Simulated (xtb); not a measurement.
**Run report: SiNH$_{3}$ClO, geometry relaxation (part 1 of 4)**

SiNH$_{3}$ClO, multiplicity 2, SMILES N[Si](O)Cl, computed with GFN1-xTB (xtb 6.7.1).

The geometry comes from this level: PBE0-D4/def2-TZVP.

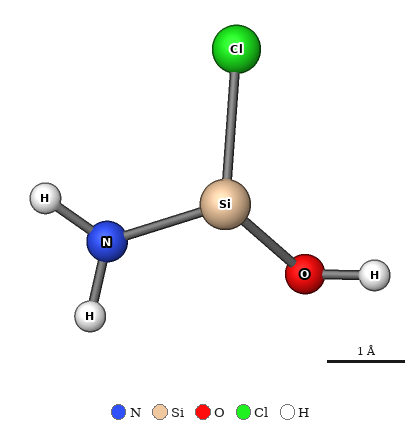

Fig. 1: The starting structure (ball-and-stick view, seen at a tilt).

Input file (struc.xyz)
```
7
start
N     -0.44750     1.06980     0.30260
Si     0.43130    -0.17470    -0.45610
O      0.60060    -1.33330     0.69740
Cl    -0.69960    -0.79150    -2.08260
H     -0.89590     1.78670    -0.24350
H     -0.17610     1.39270     1.21780
H      1.24840    -2.01770     0.51860
```

File .CHRG
```
0
```

File .UHF
```
1
```

Launch command:
```bash
xtb struc.xyz --gfn 1 --ohess vtight | tee struc.out
```

Log
```
* xtb version 6.7.1
   ID    Z sym.   atoms
    1    7 N      1
    2   14 Si     2
    3    8 O      3
    4   17 Cl     4
    5    1 H      5-7

           -------------------------------------------------
          |                Calculation Setup                |
           -------------------------------------------------

          program call               : xtb struc.xyz --gfn 1 --ohess vtight
          coordinate file            : struc.xyz
          omp threads                :                     1

           -------------------------------------------------
          |                 G F N 1 - x T B                 |
           -------------------------------------------------

      * Hamiltonian:
        H0-scaling (s, p, d)           1.850000    2.250000    2.000000
        zeta-weighting                 0.000000
      * Dispersion:
        s8                             2.400000
        a1                             0.630000
        a2                             5.000000
        s9                             0.000000
      * Repulsion:
        kExp                           1.500000
        rExp                           1.000000
      * Coulomb:
        alpha                          2.000000
        third order                    atomic
        anisotropic                    false
      * Halogen bond correction:
        rad-scale                      1.300000
        damping                        0.440000

          ...................................................
          :                      SETUP                      :
          :.................................................:
          :  # basis functions                  34          :
          :  # atomic orbitals                  32          :
          :  # shells                           16          :
          :  # electrons                        25          :
          :  # halogen bonds                     2          :
          :  max. iterations                   250          :
          :  Hamiltonian                  GFN1-xTB          :
          :  restarted?                      false          :
          :  GBSA solvation                  false          :
          :  PC potential                    false          :
          :  electronic temp.          300.0000000     K    :
          :  accuracy                    1.0000000          :
          :  -> integral cutoff          0.2500000E+02      :
          :  -> integral neglect         0.1000000E-07      :
          :  -> SCF convergence          0.1000000E-05 Eh   :
          :  -> wf. convergence          0.2000000E-04 e    :
          :  Broyden damping             0.4000000          :
          :  net charge                          0          :
          :  unpaired electrons                  1          :
          ...................................................

 iter      E             dE          RMSdq      gap      omega  full diag
   1    -15.7826516 -0.157827E+02  0.673E+00    5.05       0.0  T
   2    -15.8143628 -0.317111E-01  0.421E+00    4.57       1.0  T
   3    -15.8108802  0.348256E-02  0.168E+00    4.93       1.0  T
   4    -15.8226922 -0.118120E-01  0.150E-01    4.71       1.0  T
   5    -15.8228033 -0.111061E-03  0.497E-02    4.75       1.0  T
   6    -15.8228079 -0.458398E-05  0.667E-03    4.75       5.7  T
   7    -15.8228080 -0.753728E-07  0.190E-03    4.75      19.8  T
   8    -15.8228080 -0.135900E-07  0.406E-04    4.75      93.0  T
   9    -15.8228080 -0.147792E-08  0.119E-04    4.75     317.6  T
  10    -15.8228080 -0.822649E-10  0.152E-05    4.75    2481.0  T

   *** convergence criteria satisfied after 10 iterations ***

         #    Occupation            Energy/Eh            Energy/eV
      -------------------------------------------------------------
         1        2.0000           -0.8833959             -24.0384
       ...           ...                  ...                  ...
         7        2.0000           -0.5253560             -14.2957
         8        2.0000           -0.5071955             -13.8015
         9        2.0000           -0.4725160             -12.8578
        10        2.0000           -0.4562738             -12.4158
        11        2.0000           -0.4535990             -12.3431
        12        2.0000           -0.4163379             -11.3291
        13        1.0000           -0.3096322              -8.4255 (HOMO)
        14                         -0.1352473              -3.6803 (LUMO)
        15                         -0.1151916              -3.1345
        16                         -0.0943342              -2.5670
        17                         -0.0680299              -1.8512
        18                         -0.0569126              -1.5487
       ...                                ...                  ...
        32                          1.3073256              35.5741
      -------------------------------------------------------------
                  HL-Gap            0.1743849 Eh            4.7453 eV
             Fermi-level           -0.2927124 Eh           -7.9651 eV

 SCC (total)                   0 d,  0 h,  0 min,  0.017 sec
 SCC setup                      ...        0 min,  0.000 sec (  0.908%)
 Dispersion                     ...        0 min,  0.000 sec (  0.321%)
 classical contributions        ...        0 min,  0.000 sec (  0.186%)
 integral evaluation            ...        0 min,  0.004 sec ( 21.057%)
 iterations                     ...        0 min,  0.005 sec ( 28.773%)
 molecular gradient             ...        0 min,  0.008 sec ( 46.820%)
 printout                       ...        0 min,  0.000 sec (  1.810%)

         :::::::::::::::::::::::::::::::::::::::::::::::::::::
         ::                     SUMMARY                     ::
         :::::::::::::::::::::::::::::::::::::::::::::::::::::
         :: total energy             -15.725926117096 Eh    ::
         :: gradient norm              0.026467791284 Eh/a0 ::
         :: HOMO-LUMO gap              4.745253457362 eV    ::
         ::.................................................::
         :: SCC energy               -15.822807966917 Eh    ::
         :: -> electrostatic           0.054725257222 Eh    ::
         :: repulsion energy           0.099166175434 Eh    ::
         :: dispersion energy         -0.002284325613 Eh    ::
         :: halogen bond corr.         0.000000000000 Eh    ::
         :: add. restraining           0.000000000000 Eh    ::
         :: total charge               0.000000000000 e     ::
         :::::::::::::::::::::::::::::::::::::::::::::::::::::

      -----------------------------------------------------------
     |                   =====================                   |
     |                        A N C O P T                        |
     |                   =====================                   |
     |               Approximate Normal Coordinate               |
     |                Rational Function Optimizer                |
      -----------------------------------------------------------
      -----------------------------------------------------------
     |                   =====================                   |
     |                        A N C O P T                        |
     |                   =====================                   |
     |               Approximate Normal Coordinate               |
     |                Rational Function Optimizer                |
      -----------------------------------------------------------

          ...................................................
          :                      SETUP                      :
          :.................................................:
          :   optimization level         verytight          :
          :   max. optcycles                   200          :
          :   ANC micro-cycles                  20          :
          :   degrees of freedom                15          :
          :.................................................:
          :   RF solver                   davidson          :
          :   write xtbopt.log                true          :
          :   linear?                        false          :
          :   energy convergence         0.1000000E-06 Eh   :
          :   grad. convergence          0.2000000E-03 Eh/α :
          :   maxmium RF displ.          1.0000000          :
          :   Hlow (freq-cutoff)         0.1000000E-01      :
          :   Hmax (freq-cutoff)         5.0000000          :
          :   S6 in model hess.         20.0000000          :
          ...................................................

generating ANC from exact Hessian ...
Using Lindh-Hessian (1995)
 Shifting diagonal of input Hessian by    3.3938080924074236E-004
 Lowest  eigenvalues of input Hessian
    0.000000    0.000000    0.000000    0.000000    0.000000    0.000000
    0.010000    0.012434    0.018668    0.036587    0.047458    0.092456
    0.134953    0.174322    0.301337    0.316346    0.654559    1.148367
 Highest eigenvalues
    0.316346    0.654559    1.148367    1.426571    1.569227    1.717213

........................................................................
.............................. CYCLE    1 ..............................
........................................................................

 iter      E             dE          RMSdq      gap      omega  full diag
   1    -15.8228080 -0.158228E+02  0.143E-06    4.75       0.0  T
   2    -15.8228080  0.177636E-13  0.724E-07    4.75   52191.9  T
   3    -15.8228080 -0.142109E-13  0.164E-07    4.75  100000.0  T
     SCC iter.                  ...        0 min,  0.001 sec
     gradient                   ...        0 min,  0.007 sec
 * total energy  :   -15.7259261 Eh     change       -0.1435296E-11 Eh
   gradient norm :     0.0264677 Eh/α   predicted     0.0000000E+00 (-100.00%)
   displ. norm   :     0.1578506 α      lambda       -0.2262113E-02
   maximum displ.:     0.0777031 α      in ANC's #2, #4, #8, ...

........................................................................
.............................. CYCLE    2 ..............................
........................................................................

 iter      E             dE          RMSdq      gap      omega  full diag
   1    -15.8238608 -0.158239E+02  0.636E-02    4.81       0.0  T
   2    -15.8238848 -0.239613E-04  0.221E-02    4.81       1.7  T
   3    -15.8238857 -0.975363E-06  0.113E-02    4.81       3.4  T
   4    -15.8238859 -0.120062E-06  0.553E-03    4.81       6.8  T
   5    -15.8238859 -0.763362E-07  0.154E-03    4.81      24.5  T
   6    -15.8238859 -0.474120E-08  0.385E-04    4.81      98.2  T
   7    -15.8238859 -0.294527E-09  0.173E-05    4.81    2183.7  T
   8    -15.8238859 -0.374811E-12  0.165E-06    4.81   22901.7  T
     SCC iter.                  ...        0 min,  0.003 sec
     gradient                   ...        0 min,  0.007 sec
 * total energy  :   -15.7276103 Eh     change       -0.1684210E-02 Eh
   gradient norm :     0.0183428 Eh/α   predicted    -0.1159237E-02 ( -31.17%)
   displ. norm   :     0.2976864 α      lambda       -0.3694029E-02
   maximum displ.:     0.1631651 α      in ANC's #8, #1, #10, ...

........................................................................
.............................. CYCLE    3 ..............................
........................................................................

 iter      E             dE          RMSdq      gap      omega  full diag
   1    -15.8219792 -0.158220E+02  0.154E-01    4.76       0.0  T
   2    -15.8220917 -0.112571E-03  0.454E-02    4.75       1.0  T
   3    -15.8220941 -0.237681E-05  0.185E-02    4.75       2.0  T
   4    -15.8220942 -0.819624E-07  0.761E-03    4.75       5.0  T
   5    -15.8220944 -0.245214E-06  0.178E-03    4.75      21.3  T
   6    -15.8220944 -0.731387E-08  0.616E-04    4.75      61.4  T
   7    -15.8220944 -0.337282E-09  0.118E-04    4.75     320.1  T
   8    -15.8220944 -0.202824E-10  0.334E-06    4.75   11312.7  T
     SCC iter.                  ...        0 min,  0.003 sec
     gradient                   ...        0 min,  0.007 sec
 * total energy  :   -15.7294361 Eh     change       -0.1825780E-02 Eh
   gradient norm :     0.0274721 Eh/α   predicted    -0.2010688E-02 (  10.13%)
   displ. norm   :     0.1404966 α      lambda       -0.1069708E-02
   maximum displ.:     0.1084313 α      in ANC's #1, #8, #3, ...

........................................................................
.............................. CYCLE    4 ..............................
........................................................................

 iter      E             dE          RMSdq      gap      omega  full diag
   1    -15.8226689 -0.158227E+02  0.537E-02    4.81       0.0  T
   2    -15.8226778 -0.889218E-05  0.214E-02    4.81       1.8  T
   3    -15.8226782 -0.410485E-06  0.125E-02    4.80       3.0  T
   4    -15.8226786 -0.393729E-06  0.366E-03    4.80      10.3  T
   5    -15.8226786 -0.231128E-07  0.966E-04    4.80      39.1  T
   6    -15.8226786 -0.380334E-09  0.249E-04    4.80     151.8  T
   7    -15.8226786 -0.143787E-09  0.276E-05    4.80    1368.6  T
   8    -15.8226786 -0.131628E-11  0.202E-06    4.80   18691.4  T
     SCC iter.                  ...        0 min,  0.003 sec
     gradient                   ...        0 min,  0.008 sec
 * total energy  :   -15.7302798 Eh     change       -0.8436647E-03 Eh
   gradient norm :     0.0241366 Eh/α   predicted    -0.5454116E-03 ( -35.35%)
   displ. norm   :     0.2236324 α      lambda       -0.2145811E-02
   maximum displ.:     0.1082931 α      in ANC's #3, #1, #8, ...

........................................................................
.............................. CYCLE    5 ..............................
........................................................................

 iter      E             dE          RMSdq      gap      omega  full diag
   1    -15.8264697 -0.158265E+02  0.633E-02    4.86       0.0  T
   2    -15.8264832 -0.135445E-04  0.348E-02    4.85       1.1  T
   3    -15.8264837 -0.479368E-06  0.132E-02    4.85       2.9  T
   4    -15.8264838 -0.459591E-07  0.463E-03    4.84       8.2  T
   5    -15.8264839 -0.104035E-06  0.151E-03    4.84      25.0  T
   6    -15.8264839 -0.595901E-08  0.336E-04    4.84     112.4  T
   7    -15.8264839 -0.225477E-09  0.261E-05    4.84    1447.8  T
   8    -15.8264839 -0.123812E-11  0.277E-06    4.84   13643.1  T
     SCC iter.                  ...        0 min,  0.003 sec
     gradient                   ...        0 min,  0.007 sec
 * total energy  :   -15.7318608 Eh     change       -0.1581035E-02 Eh
   gradient norm :     0.0143473 Eh/α   predicted    -0.1126563E-02 ( -28.75%)
   displ. norm   :     0.2308227 α      lambda       -0.1526065E-02
   maximum displ.:     0.1126540 α      in ANC's #8, #9, #12, ...

........................................................................
.............................. CYCLE    6 ..............................
........................................................................

 iter      E             dE          RMSdq      gap      omega  full diag
   1    -15.8266913 -0.158267E+02  0.699E-02    4.82       0.0  T
   2    -15.8267122 -0.209591E-04  0.352E-02    4.80       1.1  T
   3    -15.8267126 -0.343369E-06  0.188E-02    4.80       2.0  T
   4    -15.8267129 -0.306121E-06  0.489E-03    4.80       7.7  T
   5    -15.8267131 -0.157246E-06  0.121E-03    4.80      31.3  T
   6    -15.8267131 -0.205948E-08  0.192E-04    4.80     197.1  T
   7    -15.8267131 -0.440821E-10  0.265E-05    4.80    1428.0  T
     SCC iter.                  ...        0 min,  0.003 sec
     gradient                   ...        0 min,  0.007 sec
 * total energy  :   -15.7327087 Eh     change       -0.8478843E-03 Eh
   gradient norm :     0.0260723 Eh/α   predicted    -0.8036828E-03 (  -5.21%)
   displ. norm   :     0.1268774 α      lambda       -0.1589230E-02
   maximum displ.:     0.0861663 α      in ANC's #12, #9, #1, ...

........................................................................
.............................. CYCLE    7 ..............................
........................................................................

 iter      E             dE          RMSdq      gap      omega  full diag
   1    -15.8352908 -0.158353E+02  0.803E-02    4.83       0.0  T
   2    -15.8352947 -0.395848E-05  0.476E-02    4.82       1.0  T
   3    -15.8352937  0.986849E-06  0.175E-02    4.82       2.2  T
   4    -15.8352955 -0.180315E-05  0.284E-03    4.82      13.3  T
   5    -15.8352956 -0.120565E-07  0.968E-04    4.82      39.0  T
   6    -15.8352956 -0.286126E-08  0.103E-04    4.82     368.7  T
   7    -15.8352956 -0.140883E-10  0.361E-05    4.82    1045.7  T
     SCC iter.                  ...        0 min,  0.003 sec
     gradient                   ...        0 min,  0.007 sec
 * total energy  :   -15.7331752 Eh     change       -0.4665454E-03 Eh
   gradient norm :     0.0137208 Eh/α   predicted    -0.8074058E-03 (  73.06%)
   displ. norm   :     0.1173538 α      lambda       -0.6868948E-03
   maximum displ.:     0.0619496 α      in ANC's #4, #8, #12, ...
```

The xtb run behind this (7 atoms in its input) needed 0.82 s of wall time on one thread of Intel Xeon Platinum 8259CL (Skylake/Cascade Lake). The host was shared with other jobs, which can slow a run.
